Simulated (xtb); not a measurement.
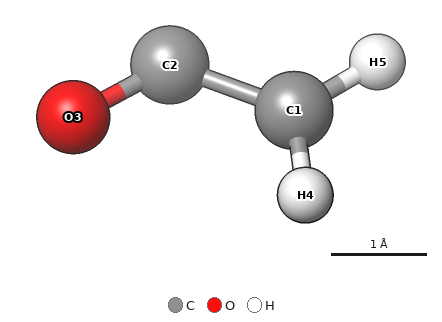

Figure 1. The starting structure (ball-and-stick view, seen at a tilt; atoms are numbered from 1 in the order of the input). Bond lengths as drawn: C–C 1.42 Å, C–H 1.08 Å and C–O 1.23 Å.

**C2H2O: geometry relaxation (part 1 of 2)**

C2H2O, computed with GFN0-xTB (xtb 6.7.1 later snapshot).

Input (mol.xyz):
```
5

C     -0.53560     0.05580    -0.48100
C      0.53120    -0.05570     0.45000
O      0.98490    -1.13280     0.82100
H     -0.97790    -0.84480    -0.88980
H     -0.91260     1.02400    -0.78760
```

File xtb.inp:
```
$chrg 0
$spin 0
$end
```

Launched with:
```bash
xtb --gfn 0 --opt -I xtb.inp --parallel 1 -- mol.xyz > mol.out 2> xtb.err
```

Output:
```
* xtb version 6.7.1
   ID    Z sym.   atoms
    1    6 C      1, 2
    2    8 O      3
    3    1 H      4, 5

           -------------------------------------------------
          |                Calculation Setup                |
           -------------------------------------------------

          program call               : xtb --gfn 0 --opt -I xtb.inp --parallel 1 -- mol.xyz
          coordinate file            : mol.xyz
          omp threads                :                     1

           -------------------------------------------------
          |                 G F N 0 - x T B                 |
           -------------------------------------------------

      * Hamiltonian:
        H0-scaling (s, p, d)           2.000000    2.486800    2.270000
        zeta-weighting                 1.000000
      * Dispersion:
        s8                             2.850000
        a1                             0.800000
        a2                             4.600000
        s9                             0.000000
      * Repulsion:
        kExp                           1.500000
        rExp                           1.000000
      * Coulomb:
        alpha                          0.000000
        third order                    atomic
        anisotropic                    false
      * Polar bond correction:
        rad-shift                      0.053700
        strength                      -0.012900
        en-exp                         3.484700
        en-scale                       0.509700

          ...................................................
          :                      SETUP                      :
          :.................................................:
          :  # basis functions                  16          :
          :  # atomic orbitals                  16          :
          :  # shells                           10          :
          :  # electrons                        16          :
          :  electronic temp.          300.0000000     K    :
          :  accuracy                    1.0000000          :
          :  -> integral cutoff          0.2500000E+02      :
          :  -> integral neglect         0.1000000E-07      :
          ...................................................
  Checking positiv definite overlap ...  done.

         #    Occupation            Energy/Eh            Energy/eV
      -------------------------------------------------------------
         1        2.0000           -0.6908157             -18.7981
         2        2.0000           -0.6283829             -17.0992
         3        2.0000           -0.5754602             -15.6591
         4        2.0000           -0.5407295             -14.7140
         5        2.0000           -0.5075477             -13.8111
         6        2.0000           -0.4933824             -13.4256
         7        2.0000           -0.4591591             -12.4944
         8        2.0000           -0.3896262             -10.6023 (HOMO)
         9                         -0.3336414              -9.0788 (LUMO)
        10                         -0.2305103              -6.2725
        11                         -0.1276788              -3.4743
        12                         -0.0942973              -2.5660
        13                          0.1543892               4.2011
       ...                                ...                  ...
        16                          0.4378653              11.9149
      -------------------------------------------------------------
                  HL-Gap            0.0559848 Eh            1.5234 eV
             Fermi-level            0.0000000 Eh            0.0000 eV

 EHT (total)                   0 d,  0 h,  0 min,  0.001 sec
 EHT setup                      ...        0 min,  0.000 sec (  3.939%)
 Coordination number            ...        0 min,  0.000 sec (  1.940%)
 EEQ model density              ...        0 min,  0.000 sec (  2.451%)
 D4 Dispersion                  ...        0 min,  0.000 sec ( 15.381%)
 Integral evaluation            ...        0 min,  0.000 sec ( 15.332%)
 Cholesky factorization         ...        0 min,  0.000 sec (  3.556%)
 Zeroth order Hamiltonian       ...        0 min,  0.000 sec ( 22.917%)
 Gradient calculation           ...        0 min,  0.000 sec ( 25.733%)

         :::::::::::::::::::::::::::::::::::::::::::::::::::::
         ::                     SUMMARY                     ::
         :::::::::::::::::::::::::::::::::::::::::::::::::::::
         :: total energy              -8.520478928803 Eh    ::
         :: gradient norm              0.211358299326 Eh/a0 ::
         :: HOMO-LUMO gap              1.523424629438 eV    ::
         ::.................................................::
         :: H0 energy                 -8.570207475964 Eh    ::
         :: repulsion energy           0.094407433452 Eh    ::
         :: electrostat energy        -0.031422873587 Eh    ::
         :: -> Gsolv                   0.000000000000 Eh    ::
         ::    -> Gsasa                0.000000000000 Eh    ::
         ::    -> Gshift               0.000000000000 Eh    ::
         :: dispersion energy         -0.000627500000 Eh    ::
         :: short-range corr.         -0.012628512705 Eh    ::
         :: add. restraining           0.000000000000 Eh    ::
         :: total charge              -0.000000000000 e     ::
         :::::::::::::::::::::::::::::::::::::::::::::::::::::

      -----------------------------------------------------------
     |                   =====================                   |
     |                        A N C O P T                        |
     |                   =====================                   |
     |               Approximate Normal Coordinate               |
     |                Rational Function Optimizer                |
      -----------------------------------------------------------

          ...................................................
          :                      SETUP                      :
          :.................................................:
          :   optimization level            normal          :
          :   max. optcycles                   200          :
          :   ANC micro-cycles                  20          :
          :   degrees of freedom                 9          :
          :.................................................:
          :   RF solver                   davidson          :
          :   write xtbopt.log                true          :
          :   linear?                        false          :
          :   energy convergence         0.5000000E-05 Eh   :
          :   grad. convergence          0.1000000E-02 Eh/α :
          :   maximum RF displ.          1.0000000          :
          :   Hlow (freq-cutoff)         0.1000000E-01      :
          :   Hmax (freq-cutoff)         5.0000000          :
          :   S6 in model hess.         20.0000000          :
          ...................................................

generating ANC from exact Hessian ...
Using Lindh-Hessian (1995)
 Shifting diagonal of input Hessian by    0.0000000000000000
 Lowest  eigenvalues of input Hessian
    0.000000    0.000000    0.000000    0.000000    0.000000    0.000000
    0.028468    0.062726    0.073988    0.146243    0.255316    0.488478
    1.208273    1.329707    2.003908
 Highest eigenvalues
    0.146243    0.255316    0.488478    1.208273    1.329707    2.003908

........................................................................
.............................. CYCLE    1 ..............................
........................................................................
     Diagonalization            ...        0 min,  0.000 sec
 * total energy  :    -8.5204789 Eh     change        0.0000000E+00 Eh
   gradient norm :     0.2113583 Eh/α   predicted     0.0000000E+00 (   0.00%)
   displ. norm   :     0.2406353 α      lambda       -0.3987343E-01
   maximum displ.:     0.1497484 α      in ANC's #6, #5, #8, ...

........................................................................
.............................. CYCLE    2 ..............................
........................................................................
     Diagonalization            ...        0 min,  0.000 sec
 * total energy  :    -8.5518129 Eh     change       -0.3133400E-01 Eh
   gradient norm :     0.1208091 Eh/α   predicted    -0.2109115E-01 ( -32.69%)
   displ. norm   :     0.3405526 α      lambda       -0.3064542E-01
   maximum displ.:     0.1774984 α      in ANC's #5, #6, #3, ...

........................................................................
.............................. CYCLE    3 ..............................
........................................................................
     Diagonalization            ...        0 min,  0.000 sec
 * total energy  :    -8.5718629 Eh     change       -0.2005000E-01 Eh
   gradient norm :     0.0524957 Eh/α   predicted    -0.1709977E-01 ( -14.71%)
   displ. norm   :     0.2503146 α      lambda       -0.7373369E-02
   maximum displ.:     0.1996441 α      in ANC's #3, #5, #6, ...

........................................................................
.............................. CYCLE    4 ..............................
........................................................................
     Diagonalization            ...        0 min,  0.000 sec
 * total energy  :    -8.5766708 Eh     change       -0.4807862E-02 Eh
   gradient norm :     0.0604862 Eh/α   predicted    -0.3917679E-02 ( -18.52%)
   displ. norm   :     0.1748695 α      lambda       -0.5231823E-02
   maximum displ.:     0.1237927 α      in ANC's #3, #9, #8, ...

........................................................................
.............................. CYCLE    5 ..............................
........................................................................
     Diagonalization            ...        0 min,  0.000 sec
 * total energy  :    -8.5794184 Eh     change       -0.2747601E-02 Eh
   gradient norm :     0.0264955 Eh/α   predicted    -0.2695905E-02 (  -1.88%)
   displ. norm   :     0.2615274 α      lambda       -0.2993390E-02
   maximum displ.:     0.2424953 α      in ANC's #3, #9, #6, ...

........................................................................
.............................. CYCLE    6 ..............................
........................................................................
     Diagonalization            ...        0 min,  0.000 sec
 * total energy  :    -8.5807539 Eh     change       -0.1335471E-02 Eh
   gradient norm :     0.0506653 Eh/α   predicted    -0.1599056E-02 (  19.74%)
   displ. norm   :     0.0750892 α      lambda       -0.1741951E-02
   maximum displ.:     0.0436022 α      in ANC's #3, #4, #5, ...

........................................................................
.............................. CYCLE    7 ..............................
........................................................................
     Diagonalization            ...        0 min,  0.000 sec
 * total energy  :    -8.5820163 Eh     change       -0.1262428E-02 Eh
   gradient norm :     0.0220219 Eh/α   predicted    -0.8758864E-03 ( -30.62%)
   displ. norm   :     0.1507086 α      lambda       -0.1043904E-02
   maximum displ.:     0.1243233 α      in ANC's #3, #4, #9, ...

........................................................................
.............................. CYCLE    8 ..............................
........................................................................
     Diagonalization            ...        0 min,  0.000 sec
 * total energy  :    -8.5825919 Eh     change       -0.5756224E-03 Eh
   gradient norm :     0.0076735 Eh/α   predicted    -0.5338088E-03 (  -7.26%)
   displ. norm   :     0.0328195 α      lambda       -0.9441488E-04
   maximum displ.:     0.0234724 α      in ANC's #3, #6, #9, ...

........................................................................
.............................. CYCLE    9 ..............................
........................................................................
     Diagonalization            ...        0 min,  0.000 sec
 * total energy  :    -8.5826552 Eh     change       -0.6328602E-04 Eh
   gradient norm :     0.0028693 Eh/α   predicted    -0.4725651E-04 ( -25.33%)
   displ. norm   :     0.0307558 α      lambda       -0.3227019E-04
   maximum displ.:     0.0229618 α      in ANC's #3, #9, #6, ...
```

The xtb run behind this (5 atoms in its input) took 0.03 s (wall time) on one thread of Arm Neoverse V2. The host was shared, so the time is rough.
